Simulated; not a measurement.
# Density of states of amorphous Ga₂O₃ at 5.49 g/cm³ by PBEsol, PBE, r²SCAN and HSE06

Amorphous Ga₂O₃ at 5.49 g/cm³. The cell has 80 atoms. It was melted and quenched with a machine-learned potential, then relaxed with PBE. The same atoms were then run with PBEsol, PBE, r²SCAN and HSE06, each at the Γ point alone. Each curve has its zero at its own highest filled level.

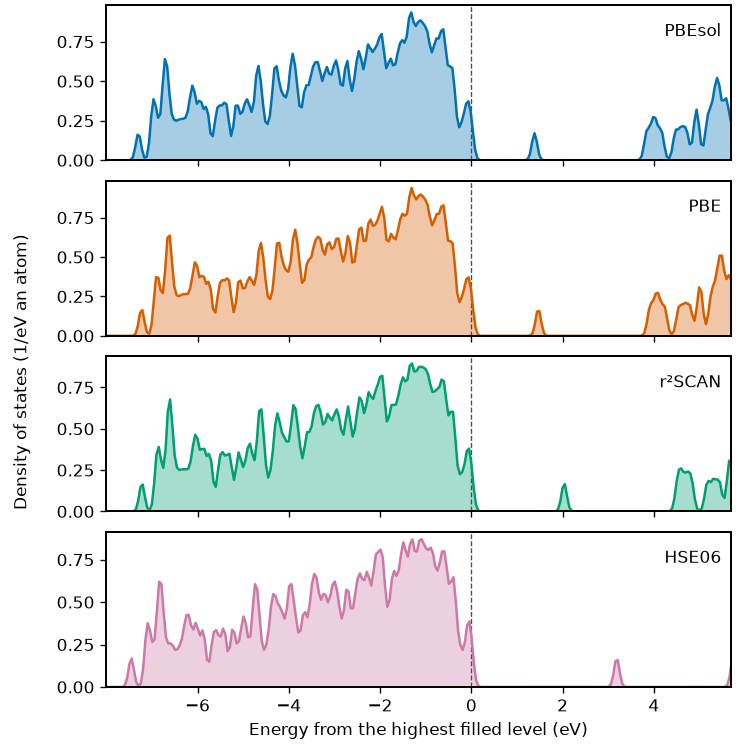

| functional | gap (eV) |
| --- | --- |
| PBEsol | 1.38 |
| PBE | 1.47 |
| r²SCAN | 2.03 |
| HSE06 | 3.19 |

The lone PBEsol peak at 1.4 eV is a single level: the Γ point catches only the bottom of that band here and with the other functionals, and more k-points would fill the empty stretch above it. From PBEsol to HSE06 the gap grows by 1.81 eV, from 1.38 to 3.19 eV.

Unless a measurement is named, the values are calculated.

Run times and hardware (SCF and DOS, Ga2O3, 80 atoms, k-mesh 1×1×1), all on 4 threads of Arm Neoverse V1, shared host:

| level | cutoff | wall time |
| --- | --- | --- |
| PBE | 420 eV | 24 s |
| HSE06 | 420 eV | 5.1 min |
| r2SCAN | 500 eV | 43 s |
| PBEsol | 420 eV | 20 s |
